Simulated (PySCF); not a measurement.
# SiH₃O: single-point calculation

- system: SiH₃O, multiplicity 2
- method: CCSD(T)/def2-SVPD, UHF (PySCF 2.14.0)

The geometry was optimised with PBE0-D4/def2-TZVP.

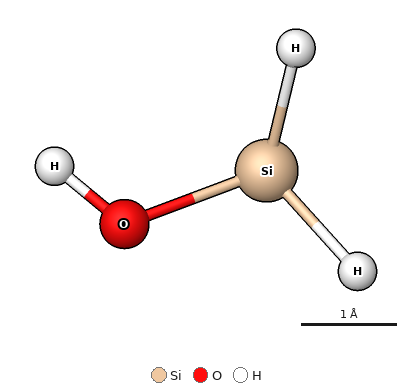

**Figure 1.** The structure as given in the input (ball-and-stick view, seen on its broad side). Bond lengths as drawn: H–O 0.96 Å, H–Si 1.49 to 1.50 Å and O–Si 1.65 Å.

## The input (job.py)
```python
from pyscf import gto, cc

mol = gto.M(
    atom='''
Si       0.048502       0.410612       0.070539
O        1.275572      -0.689203       0.193216
H        0.513700       1.420722      -0.917437
H       -0.231917       1.059048       1.390613
H        1.203328      -1.352765       0.881077
''',
    max_memory=1860,
    verbose=3,
    basis='def2-svpd',
    spin=1,
)

mf = mol.UHF()
mf.conv_tol = 1e-10
mf.kernel()
if not mf.converged:
    mf = mf.newton().run(mf.mo_coeff, mf.mo_occ)

mycc = cc.CCSD(mf, frozen=6)
mycc.kernel()
e_t = mycc.ccsd_t()
e_final = mycc.e_tot + e_t
print(f'total energy: {e_final:.8f} hartree')
```

Run as:
```bash
OMP_NUM_THREADS=1 python job.py
```

## What the program printed
```
[file] SyntaxWarning: invalid escape sequence '\W'
  S = {(paw_set(r)[0], bool(re.search(r"spin_orbit\W+true|paw_fr", str((r.get("files") or {}).get("input") or "")) or re.search("(?i)spin.orbit\W+(value\W+)?(true|yes)|value\W+spin-orbit", json.dumps(r.get("inputs"), default=str)))) for r in records}

WARN: HOMO -0.111475008345698 >= LUMO -0.111475008345698

converged SCF energy = -365.390669763428  <S^2> = 0.7537786  2S+1 = 2.003775
E(UCCSD) = -365.7029865348726  E_corr = -0.3123167714449417
UCCSD(T) correction = -0.00800869110684079
total energy: -365.71099523 hartree
```

## Summary

```tsv
quantity	value
outcome	converged
total energy	−365.710995 hartree
SCF energy	−365.390670 hartree
correlation energy	−0.320325 hartree
(T) correction	−0.008009 hartree
basis functions	71
T1 diagnostic	0.016
⟨S²⟩	0.754
hardware	1 thread of Arm Neoverse V1, 112 GiB of memory available, shared host
wall time	29 s
peak memory	0.89 GiB
```
